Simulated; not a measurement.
# An O vacancy in corundum Al2O3, 119 atoms, charge +2, part 3 of 4

PAW. Earlier steps stand in the parts before.

## (4) The band

File in.yaml:

```yaml
crystal:
  lattice:
    - [9.547862, 0.000000, 0.000000]
    - [-4.773931, 8.268691, 0.000000]
    - [0.000000, 0.000000, 13.013576]
  atoms:
    - { symbol: Al, position: [0.333824, 0.166915, 0.184646] }
    - { symbol: Al, position: [0.334391, 0.666300, 0.185350] }
    - { symbol: Al, position: [0.833971, 0.166517, 0.184627] }
    - { symbol: Al, position: [0.834221, 0.667181, 0.184696] }
    # ... 10 atom lines left out here ...
    - { symbol: Al, position: [0.664364, 0.306451, 0.506629] }
    # ... 12 atom lines left out here ...
    - { symbol: Al, position: [0.473084, 0.497781, 0.659757] }
    # ... 7 atom lines left out here ...
    - { symbol: Al, position: [0.845965, 0.681627, 0.694932] }
    # ... 3 atom lines left out here ...
    - { symbol: Al, position: [0.848216, 0.679366, 0.471436] }
    # ... 34 atom lines left out here ...
    - { symbol: O, position: [0.666298, 0.672194, 0.421998] }
    # ... 2 atom lines left out here ...
    - { symbol: O, position: [0.517990, 0.333791, 0.420707] }
    # ... 16 atom lines left out here ...
    - { symbol: O, position: [0.972923, 0.660576, 0.582252] }
    # ... 3 atom lines left out here ...
    - { symbol: O, position: [0.827097, 0.806231, 0.584109] }
    # ... 2 atom lines left out here ...
    - { symbol: O, position: [0.816018, 0.484232, 0.421249] }
    # ... 12 atom lines left out here ...
    - { symbol: O, position: [0.650845, 0.649441, 0.745124] }
    # ... 4 atom lines left out here ...
  symmetry: { detect: false }
kpoints:
  mp_grid: { grid: [1, 1, 1], shift: [0.25, 0.25, 0.25] }
hamiltonian:
  xc: pbesol
total_charge: 2
scf:
  occupations: { method: fermi_dirac, width: 0.01 }
neb:
  images: 5
  f_tol: 0.06
  max_iterations: 90
  relax_end_points: true
  final_atoms:
    - { symbol: Al, position: [0.333824, 0.166915, 0.184646] }
    - { symbol: Al, position: [0.334391, 0.666300, 0.185350] }
    - { symbol: Al, position: [0.833971, 0.166517, 0.184627] }
    - { symbol: Al, position: [0.834221, 0.667181, 0.184696] }
    # ... 10 atom lines left out here ...
    - { symbol: Al, position: [0.664364, 0.306451, 0.506629] }
    # ... 12 atom lines left out here ...
    - { symbol: Al, position: [0.473084, 0.497781, 0.659757] }
    # ... 7 atom lines left out here ...
    - { symbol: Al, position: [0.845965, 0.681627, 0.694932] }
    # ... 3 atom lines left out here ...
    - { symbol: Al, position: [0.848216, 0.679366, 0.471436] }
    # ... 34 atom lines left out here ...
    - { symbol: O, position: [0.680410, 0.513740, 0.583330] }
    # ... 2 atom lines left out here ...
    - { symbol: O, position: [0.517990, 0.333791, 0.420707] }
    # ... 16 atom lines left out here ...
    - { symbol: O, position: [0.972923, 0.660576, 0.582252] }
    # ... 3 atom lines left out here ...
    - { symbol: O, position: [0.827097, 0.806231, 0.584109] }
    # ... 2 atom lines left out here ...
    - { symbol: O, position: [0.816018, 0.484232, 0.421249] }
    # ... 12 atom lines left out here ...
    - { symbol: O, position: [0.650845, 0.649441, 0.745124] }
    # ... 4 atom lines left out here ...
```

Command:

```console
> dft run in.yaml --threads 4 --pin off --max-ram 61750MiB --runs-dir r --events-out ev --progress --plain --backend cuda --devices 0, --max-vram 37GiB
```

What it wrote:

```text
Pseudopotentials: kind: paw
Functional definition: PBEsol
  exchange = pbesol_x
  correlation = pbesol_c
parallel-image band execution: 3 concurrent image workers
NEB image 0
Crystal: 119 atoms, lattice volume = 1027.400 Å³
Basis set: ecut = 420 eV, 20023 PW (Γ), exchange–correlation on 128×128×180 points (8 copies of the dense FFT grid, shifted against one another)
Bands: 403, of which v1, the nominal top of the filled ones, is band 284 counted from 1 (283 counted from 0)
Symmetry: 1 space group operations
k-points: 1
Non-local potential: Al, projectors of the file, l = 0: 2, l = 1: 2, l = 2: 1
Non-local potential: O, projectors of the file, l = 0: 2, l = 1: 2, l = 2: 1
PAW form: soft (Blöchl's): semilocal exchange-correlation on the pseudo side does not see the compensation charge
PAW frozen core: Al, regenerated for the run's functional, and the local potential with it (the file was generated under x = pbe(κ = 0.804, μ = 0.2195149727645171), c = pbe(β = 0.06672455060314922))
PAW frozen core: O, regenerated for the run's functional, and the local potential with it (the file was generated under x = pbe(κ = 0.804, μ = 0.2195149727645171), c = pbe(β = 0.06672455060314922))
PAW one-centre angular grid: Al, 110 points (default); XC on 64 Gauss nodes
PAW one-centre angular grid: O, 110 points (default); XC on 64 Gauss nodes
Initial density: superposition of atomic densities (neutral atoms scaled as one to the charged cell's electrons: chi_scale 0, normalization atom), corrected by the library's trained network
Initial wavefunctions: pseudopotential atomic-orbital guess
Functional: x = pbesol(κ = 0.804, μ = 0.12345679012345678), c = pbesol(β = 0.046)
SCF iter   1: F=—  HF=-65202.254319 eV  |F-HF|=—  |Δ(HF+E_count)|=         —  Δρ=8.73e-3  dr2=1.11e0  ethr=1.77e-3  ⟨swp⟩=5.0  Hψ=1606  notcnv=0  defer=109
preconditioner: auto → Resta (q_TF=auto, 2.472 Å⁻¹)  ε∞=3.6  [insulator: Δε(μ)=4.319 eV  Ē_g=17.212 eV  σ=0.010 eV  W_gap=1.00  n_scr=250 (ndim 8)  ℏωp=27.6 eV  f_vac=0.000  D(μ)=0.00/eV (n_scr^D=0)  ε∞_Penn≈3.6]
SCF iter   2: F=—  HF=-65201.975198 eV  |F-HF|=—  |Δ(HF+E_count)|=   2.79e-1  Δρ=2.27e-3  dr2=1.98e-1  ethr=1.95e-4  ⟨swp⟩=3.0  Hψ=737  notcnv=0  defer=115
SCF iter   3: F=—  HF=-65201.932544 eV  |F-HF|=—  |Δ(HF+E_count)|=   4.27e-2  Δρ=1.22e-3  dr2=4.51e-2  ethr=3.49e-5  ⟨swp⟩=3.0  Hψ=439  notcnv=0  defer=115
SCF iter   4: F=—  HF=-65201.923169 eV  |F-HF|=—  |Δ(HF+E_count)|=   9.38e-3  Δρ=4.60e-4  dr2=2.33e-3  ethr=7.93e-6  ⟨swp⟩=3.0  Hψ=506  notcnv=0  defer=115
SCF iter   5: F=—  HF=-65201.923208 eV  |F-HF|=—  |Δ(HF+E_count)|=   3.86e-5  Δρ=3.11e-4  dr2=7.22e-4  ethr=4.11e-7  ⟨swp⟩=2.0  Hψ=576  notcnv=0  defer=115
SCF iter   6: F=—  HF=-65201.923483 eV  |F-HF|=—  |Δ(HF+E_count)|=   2.75e-4  Δρ=5.13e-5  dr2=2.91e-5  ethr=1.27e-7  ⟨swp⟩=2.0  Hψ=572  notcnv=0  defer=115
SCF iter   7: F=—  HF=-65201.926445 eV  |F-HF|=—  |Δ(HF+E_count)|=   2.96e-3  Δρ=2.40e-5  dr2=4.74e-6  ethr=5.13e-9  ⟨swp⟩=2.0  Hψ=614  notcnv=0  defer=115
SCF iter   8: F=—  HF=-65201.926445 eV  |F-HF|=—  |Δ(HF+E_count)|=   1.98e-7  Δρ=9.51e-6  dr2=6.58e-7  ethr=8.35e-10  ⟨swp⟩=2.0  Hψ=570  notcnv=0  defer=115
SCF iter   9: F=-65201.926445 eV  HF=-65201.926445 eV  |F-HF|=6.18e-10  |Δ(HF+E_count)|=   7.97e-8  Δρ=1.67e-6  dr2=2.44e-8  ethr=1.76e-11  ⟨swp⟩=4.0  Hψ=1184  notcnv=0
SCF 1 converged in 9 iterations: F = -65201.926445 eV  dr2 = 2.44e-8
NSCF: frozen V_eff on 1 k-points
NEB image 6
SCF iter   1: F=—  HF=-65198.214461 eV  |F-HF|=—  |Δ(HF+E_count)|=         —  Δρ=1.50e-2  dr2=5.25e0  ethr=1.77e-3  ⟨swp⟩=7.0  Hψ=1945  notcnv=0  defer=41
preconditioner: auto → Resta (q_TF=auto, 2.472 Å⁻¹)  ε∞=3.6  [insulator: Δε(μ)=0.731 eV  Ē_g=17.104 eV  σ=0.010 eV  W_gap=1.00  n_scr=250 (ndim 8)  ℏωp=27.6 eV  f_vac=0.000  D(μ)=0.00/eV (n_scr^D=0)  ε∞_Penn≈3.6]
SCF iter   2: F=—  HF=-65197.281349 eV  |F-HF|=—  |Δ(HF+E_count)|=   9.33e-1  Δρ=1.30e-2  dr2=3.43e0  ethr=9.24e-4  ⟨swp⟩=2.0  Hψ=472  notcnv=0  defer=107
SCF iter   3: F=—  HF=-65196.750406 eV  |F-HF|=—  |Δ(HF+E_count)|=   5.31e-1  Δρ=6.65e-3  dr2=7.10e-1  ethr=6.04e-4  ⟨swp⟩=3.0  Hψ=509  notcnv=0  defer=114
SCF iter   4: F=—  HF=-65196.571089 eV  |F-HF|=—  |Δ(HF+E_count)|=   1.79e-1  Δρ=8.20e-3  dr2=8.50e-1  ethr=1.25e-4  ⟨swp⟩=3.0  Hψ=688  notcnv=0  defer=114
SCF iter   5: F=—  HF=-65196.545419 eV  |F-HF|=—  |Δ(HF+E_count)|=   2.57e-2  Δρ=4.37e-3  dr2=7.50e-2  ethr=1.25e-4  ⟨swp⟩=2.0  Hψ=507  notcnv=0  defer=114
SCF iter   6: F=—  HF=-65196.530107 eV  |F-HF|=—  |Δ(HF+E_count)|=   1.53e-2  Δρ=1.41e-3  dr2=1.32e-2  ethr=1.32e-5  ⟨swp⟩=2.0  Hψ=683  notcnv=0  defer=114
SCF iter   7: F=—  HF=-65196.528690 eV  |F-HF|=—  |Δ(HF+E_count)|=   1.42e-3  Δρ=5.44e-4  dr2=2.08e-3  ethr=2.32e-6  ⟨swp⟩=2.0  Hψ=507  notcnv=0  defer=114
SCF iter   8: F=—  HF=-65196.528836 eV  |F-HF|=—  |Δ(HF+E_count)|=   1.45e-4  Δρ=9.39e-5  dr2=6.21e-5  ethr=3.66e-7  ⟨swp⟩=2.0  Hψ=503  notcnv=0  defer=114
SCF iter   9: F=—  HF=-65196.531001 eV  |F-HF|=—  |Δ(HF+E_count)|=   2.17e-3  Δρ=3.79e-5  dr2=1.20e-5  ethr=1.09e-8  ⟨swp⟩=2.0  Hψ=511  notcnv=0  defer=114
NSCF: frozen V_eff on 1 k-points
NEB end point (image 0): max|allowed force component| = 1.646e-2 eV/Å (the criterion of neb.relax_end_points is 1.200e-2)
NEB end point (image 6): max|allowed force component| = 4.354e0 eV/Å (the criterion of neb.relax_end_points is 1.200e-2)
NEB image 0, for its relaxation
Initial density: handed on by an earlier stage of this run
Initial wavefunctions: those handed on with the density
[... from here the SCF cycle lines were not kept, up to the last twenty ...]
preconditioner: auto → Resta (q_TF=auto, 2.472 Å⁻¹)  ε∞=3.6  [insulator: Δε(μ)=3.685 eV  Ē_g=17.205 eV  σ=0.010 eV  W_gap=1.00  n_scr=250 (ndim 8)  ℏωp=27.6 eV  f_vac=0.001  D(μ)=0.00/eV (n_scr^D=0)  ε∞_Penn≈3.6]
NEB image 0, for its relaxation
preconditioner: auto → Resta (q_TF=auto, 2.472 Å⁻¹)  ε∞=3.6  [insulator: Δε(μ)=3.681 eV  Ē_g=17.205 eV  σ=0.010 eV  W_gap=1.00  n_scr=250 (ndim 8)  ℏωp=27.6 eV  f_vac=0.001  D(μ)=0.00/eV (n_scr^D=0)  ε∞_Penn≈3.6]
NEB image 0
preconditioner: auto → Resta (q_TF=auto, 2.472 Å⁻¹)  ε∞=3.6  [insulator: Δε(μ)=3.679 eV  Ē_g=17.205 eV  σ=0.010 eV  W_gap=1.00  n_scr=250 (ndim 8)  ℏωp=27.6 eV  f_vac=0.001  D(μ)=0.00/eV (n_scr^D=0)  ε∞_Penn≈3.6]
NSCF: frozen V_eff on 1 k-points
NEB end point (image 0): relaxed in 7 SCF iterations, 0.000048 eV lower, largest move of an atom 0.000 Å; not tested for a saddle point
NEB image 6, for its relaxation
preconditioner: auto → Resta (q_TF=auto, 2.472 Å⁻¹)  ε∞=3.6  [insulator: Δε(μ)=0.216 eV  Ē_g=17.098 eV  σ=0.010 eV  W_gap=1.00  n_scr=250 (ndim 8)  ℏωp=27.6 eV  f_vac=0.000  D(μ)=0.01/eV (n_scr^D=0)  ε∞_Penn≈3.6]
NEB image 6, for its relaxation
preconditioner: auto → Resta (q_TF=auto, 2.472 Å⁻¹)  ε∞=3.6  [insulator: Δε(μ)=2.252 eV  Ē_g=17.179 eV  σ=0.010 eV  W_gap=1.00  n_scr=250 (ndim 8)  ℏωp=27.6 eV  f_vac=0.000  D(μ)=0.00/eV (n_scr^D=0)  ε∞_Penn≈3.6]
NEB image 6, for its relaxation
preconditioner: auto → Resta (q_TF=auto, 2.472 Å⁻¹)  ε∞=3.6  [insulator: Δε(μ)=3.567 eV  Ē_g=17.213 eV  σ=0.010 eV  W_gap=1.00  n_scr=250 (ndim 8)  ℏωp=27.6 eV  f_vac=0.001  D(μ)=0.00/eV (n_scr^D=0)  ε∞_Penn≈3.6]
NEB image 6, for its relaxation
preconditioner: auto → Resta (q_TF=auto, 2.472 Å⁻¹)  ε∞=3.6  [insulator: Δε(μ)=3.742 eV  Ē_g=17.209 eV  σ=0.010 eV  W_gap=1.00  n_scr=250 (ndim 8)  ℏωp=27.6 eV  f_vac=0.001  D(μ)=0.00/eV (n_scr^D=0)  ε∞_Penn≈3.6]
NEB image 6, for its relaxation
preconditioner: auto → Resta (q_TF=auto, 2.472 Å⁻¹)  ε∞=3.6  [insulator: Δε(μ)=3.637 eV  Ē_g=17.205 eV  σ=0.010 eV  W_gap=1.00  n_scr=250 (ndim 8)  ℏωp=27.6 eV  f_vac=0.001  D(μ)=0.00/eV (n_scr^D=0)  ε∞_Penn≈3.6]
NEB image 6, for its relaxation
preconditioner: auto → Resta (q_TF=auto, 2.472 Å⁻¹)  ε∞=3.6  [insulator: Δε(μ)=3.680 eV  Ē_g=17.206 eV  σ=0.010 eV  W_gap=1.00  n_scr=250 (ndim 8)  ℏωp=27.6 eV  f_vac=0.001  D(μ)=0.00/eV (n_scr^D=0)  ε∞_Penn≈3.6]
NEB image 6
preconditioner: auto → Resta (q_TF=auto, 2.472 Å⁻¹)  ε∞=3.6  [insulator: Δε(μ)=3.676 eV  Ē_g=17.205 eV  σ=0.010 eV  W_gap=1.00  n_scr=250 (ndim 8)  ℏωp=27.6 eV  f_vac=0.001  D(μ)=0.00/eV (n_scr^D=0)  ε∞_Penn≈3.6]
NSCF: frozen V_eff on 1 k-points
NEB end point (image 6): relaxed in 43 SCF iterations, 5.399421 eV lower, largest move of an atom 0.347 Å; not tested for a saddle point
NEB image 1
preconditioner: auto → Resta (q_TF=auto, 2.472 Å⁻¹)  ε∞=3.6  [insulator: Δε(μ)=4.004 eV  Ē_g=17.191 eV  σ=0.010 eV  W_gap=1.00  n_scr=250 (ndim 8)  ℏωp=27.6 eV  f_vac=0.000  D(μ)=0.00/eV (n_scr^D=0)  ε∞_Penn≈3.6]
NEB image 2
preconditioner: auto → Resta (q_TF=auto, 2.472 Å⁻¹)  ε∞=3.6  [insulator: Δε(μ)=2.947 eV  Ē_g=17.163 eV  σ=0.010 eV  W_gap=1.00  n_scr=250 (ndim 8)  ℏωp=27.6 eV  f_vac=0.000  D(μ)=0.00/eV (n_scr^D=0)  ε∞_Penn≈3.6]
NEB image 3
preconditioner: auto → Resta (q_TF=auto, 2.472 Å⁻¹)  ε∞=3.6  [insulator: Δε(μ)=2.357 eV  Ē_g=17.109 eV  σ=0.010 eV  W_gap=1.00  n_scr=250 (ndim 8)  ℏωp=27.6 eV  f_vac=0.000  D(μ)=0.00/eV (n_scr^D=0)  ε∞_Penn≈3.6]
NEB image 4
preconditioner: auto → Resta (q_TF=auto, 2.472 Å⁻¹)  ε∞=3.6  [insulator: Δε(μ)=2.643 eV  Ē_g=17.118 eV  σ=0.010 eV  W_gap=1.00  n_scr=250 (ndim 8)  ℏωp=27.6 eV  f_vac=0.000  D(μ)=0.00/eV (n_scr^D=0)  ε∞_Penn≈3.6]
NEB image 5
preconditioner: auto → Resta (q_TF=auto, 2.472 Å⁻¹)  ε∞=3.6  [insulator: Δε(μ)=3.782 eV  Ē_g=17.186 eV  σ=0.010 eV  W_gap=1.00  n_scr=250 (ndim 8)  ℏωp=27.6 eV  f_vac=0.000  D(μ)=0.00/eV (n_scr^D=0)  ε∞_Penn≈3.6]
NEB iter   1: max|band force component| = 1.057e1 eV/Å  barrier→ = 4.4525 eV  barrier← = 4.4565 eV  Δτ_max = 0.1549 Å  (67 SCF iters)
[... from here on, the SCF cycles and remarks between the steps are left out ...]
NEB iter   2: max|band force component| = 5.087e0 eV/Å  barrier→ = 2.5661 eV  barrier← = 2.5700 eV  Δτ_max = 0.1107 Å  (38 SCF iters)
NEB iter   3: max|band force component| = 1.953e0 eV/Å  barrier→ = 1.9312 eV  barrier← = 1.9352 eV  Δτ_max = 0.0579 Å  (39 SCF iters)
NEB iter   4: max|band force component| = 5.223e-1 eV/Å  barrier→ = 1.8018 eV  barrier← = 1.8058 eV  Δτ_max = 0.0423 Å  (34 SCF iters)
NEB iter   5: max|band force component| = 2.344e-1 eV/Å  barrier→ = 1.7786 eV  barrier← = 1.7825 eV  CI = image 3  Δτ_max = 0.0502 Å  (31 SCF iters)
NEB iter   6: max|band force component| = 1.111e-1 eV/Å  barrier→ = 1.7792 eV  barrier← = 1.7831 eV  CI = image 3  Δτ_max = 0.0069 Å  (30 SCF iters)
NEB iter   7: max|band force component| = 4.036e-2 eV/Å  barrier→ = 1.7773 eV  barrier← = 1.7812 eV  CI = image 3  Δτ_max = 0.0119 Å  (28 SCF iters)
NEB iter   8: max|band force component| = 7.133e-2 eV/Å  barrier→ = 1.7765 eV  barrier← = 1.7804 eV  CI = image 3  Δτ_max = 0.0073 Å  (6 SCF iters)
NEB iter   9: max|band force component| = 1.876e-2 eV/Å  barrier→ = 1.7763 eV  barrier← = 1.7803 eV  CI = image 3  Δτ_max = 0.0000 Å  (297 SCF iters)
SCF converged after 6 iterations
Free energy (F): -65200.150155 eV
Harris-Foulkes:  -65200.150155 eV  (|F-HF|=5.38e-10)
Internal energy: -65200.150155 eV  (E = F + TS)
E sigma→0 (E₀):  -65200.150155 eV
Fermi energy:    9.892947 eV
--- Per-component energies (eV) ---
  E_band       = 649.829560
  E_kinetic    = 13923.601377
  E_local      = -23816.056741  (includes V_loc(G=0)·N_el)
  E_nonlocal   = 3865.972912
  E_hartree    = 8810.654053
  E_xc         = -7175.025632
  E_vxc        = -8188.848297  (∫ρ·V_xc dr)
  E_paw        = -32684.860873  (= ΣΔE_a)
  E_vpaw       = -2756.327160  (= ΣTr[D̂ρ^β])
  E_aug_tail   = 0.178799  (compensation charges beyond the density's cutoff)
  E_ewald      = -28128.038165
  E_core_change = 3.424115  (= ΣΔE_core)
  E_smearing   = -0.000000  (= −TS)
  E_closure    = 0.000000  (closes the sum)
  E_deformation_potential = 36.971296  (in the stress; not in F)
  Σ components = -65200.150155   (vs F -65200.150155, Δ=0.00e0)
--- Forces (eV/Å), atoms counted from 1 ---
  atom   1  Al     0.00222478    -0.00109441    -0.00057495
  atom   2  Al    -0.00098019    -0.00064787     0.00135754
[... 8 atoms left out ...]
  atom  11  Al    -0.00118690     0.00382778     0.00392316
[... 2 atoms left out ...]
  atom  14  Al    -0.00369794    -0.00126566    -0.00157258
  atom  15  Al     0.00215215    -0.00377478    -0.00074291
[... 4 atoms left out ...]
  atom  20  Al    -0.00099873    -0.00303739    -0.00739295
[... 3 atoms left out ...]
  atom  24  Al     0.00134435     0.00197198    -0.00390677
[... 3 atoms left out ...]
  atom  28  Al    -0.00022538    -0.00302927     0.00167766
[... 7 atoms left out ...]
  atom  36  Al     0.00050133     0.00122274    -0.00047949
[... 2 atoms left out ...]
  atom  39  Al     0.00424995    -0.00333262    -0.00423000
  atom  40  Al    -0.00344564     0.00046498    -0.00022973
[... 34 atoms left out ...]
  atom  75  O     -0.00827383     0.00312320     0.00463843
[... 2 atoms left out ...]
  atom  78  O      0.00023422    -0.00043718     0.00166447
[... 16 atoms left out ...]
  atom  95  O      0.00234030     0.00033191     0.00006414
[... 3 atoms left out ...]
  atom  99  O      0.00194208     0.00275492     0.00180020
[... 2 atoms left out ...]
  atom 102  O      0.00328167    -0.00139848    -0.00259996
[... 12 atoms left out ...]
  atom 115  O     -0.00110708    -0.00080936     0.00041125
[... 4 atoms left out ...]
  max |Σ_I F_I| component: 4.98e-6 eV/Å
--- Band table (eV) ---
  k-point 0: bands = [... 272 lower levels ..., "7.1491", "7.1760", "7.2042", "7.2171", "7.2239", "7.2697", "7.2897", "7.3383", "7.3595", "7.3767", "7.4475", "7.7671", "12.0188", "13.3769", "14.5312", "14.6860", "15.0733", "15.2097", "15.3495", "15.5651", "15.6843", "15.9862", "16.1468", "16.2800", ... 107 higher levels ...]
--- NEB band (7 images, 9 band iterations, 570 SCF iterations, 50 more in tests of the images' electronic states and relaxations of end points) ---
  forward barrier  = 1.776338 eV
  backward barrier = 1.780265 eV
  lagrangian_above_aufbau_ev (what the smearing adds, to first order; not taken off the barriers): saddle image -0.000000 eV, end points -0.000000 and -0.000000 eV
  climbing image's point = a first-order saddle point (lowest curvatures found: -4.87 and 2.31 eV/Å²)
  energies are F+E_penalty+E_count in eV, relative to image 0
  image     s (Å)  Δ vs image 0  max|band force component| (eV/Å)
      0    0.0000      0.000000                                 —
      1    0.5512      0.343947                          5.930e-3
      2    1.1027      1.169331                          1.233e-2
  *   3    1.6544      1.776338                          7.804e-3
      4    2.1653      1.217620                          1.876e-2
      5    2.6763      0.339325                          6.479e-3
      6    3.1872     -0.003926                                 —
  saddle-point geometry (image 3):
  cell:  # Å, volume = 1027.4000 Å³
    - [9.547862, 0.0, 0.0]
    - [-4.773931, 8.268691, 0.0]
    - [0.0, 0.0, 13.013576]
  atoms:
    - { symbol: Al, position: [0.3320614729111243, 0.16414350797113586, 0.18440191852494214] }
    - { symbol: Al, position: [0.33350803370590426, 0.6642546814466408, 0.1860397207979114] }
[... 12 atoms left out ...]
    - { symbol: Al, position: [0.6623274547378927, 0.31443394052376633, 0.5058100220249556] }
[... 12 atoms left out ...]
    - { symbol: Al, position: [0.4937175371259632, 0.5075497278235322, 0.6406858395586293] }
[... 7 atoms left out ...]
    - { symbol: Al, position: [0.8487223174875537, 0.6864447100422966, 0.6961449134050579] }
[... 3 atoms left out ...]
    - { symbol: Al, position: [0.848199802642267, 0.6647230482964134, 0.4831090101262611] }
[... 37 atoms left out ...]
    - { symbol: O, position: [0.5073913748318502, 0.31117479980316487, 0.41006079732644013] }
[... 16 atoms left out ...]
    - { symbol: O, position: [0.9778909124792491, 0.6629934993069273, 0.5858434886088367] }
[... 3 atoms left out ...]
    - { symbol: O, position: [0.8395972832400573, 0.8236356268855841, 0.5874515913016417] }
[... 2 atoms left out ...]
    - { symbol: O, position: [0.8192298914132153, 0.4796697705704891, 0.4170311049399369] }
[... 12 atoms left out ...]
    - { symbol: O, position: [0.655028260345243, 0.656029596653454, 0.7427107601905498] }
[... 4 atoms left out; the next input holds them all, rounded ...]
```

Run time: 1.8 min. Hardware: 1 × NVIDIA H100 80GB HBM3 with 4 threads of AMD EPYC 7R13, shared host; peak host memory 1.8 GiB.

Images of the final band:

| image | path (Å) | energy (eV) | O75: x | y | z (Å) |
| --- | --- | --- | --- | --- | --- |
| 0 | 0.00 | 0.000 | 3.153 | 5.558 | 5.492 |
| 1 | 0.55 | 0.344 | 3.169 | 5.292 | 5.837 |
| 2 | 1.10 | 1.169 | 3.226 | 4.986 | 6.217 |
| 3 | 1.65 | 1.776 | 3.362 | 4.700 | 6.599 |
| 4 | 2.17 | 1.218 | 3.592 | 4.468 | 6.916 |
| 5 | 2.68 | 0.339 | 3.847 | 4.328 | 7.248 |
| 6 | 3.19 | -0.004 | 4.058 | 4.284 | 7.534 |

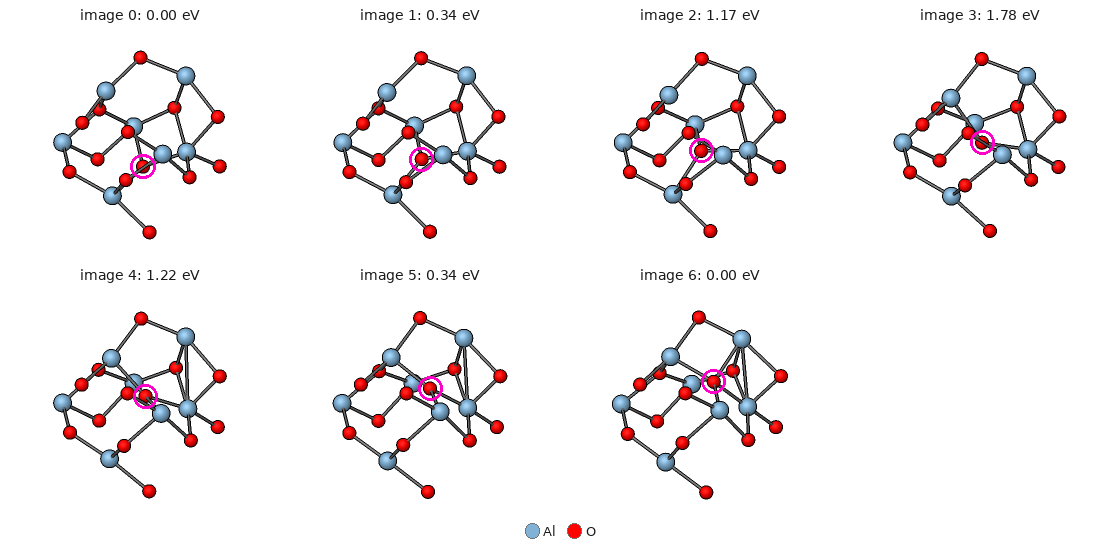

The atoms about the path in each image; O75 is ringed.

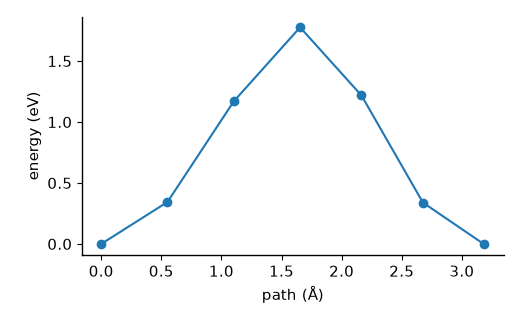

Energy along the path.

At the highest image the nearest atoms to O75 are Al40 at 1.78 Å, Al28 at 2.10 Å, Al20 at 2.32 Å, Al16 at 2.43 Å, O93 at 2.44 Å.

The barrier read from these images is 1.78 eV, at the single k point (¼, ¼, ¼) in a cell of 119 atoms.

[end of part 3 of 4]
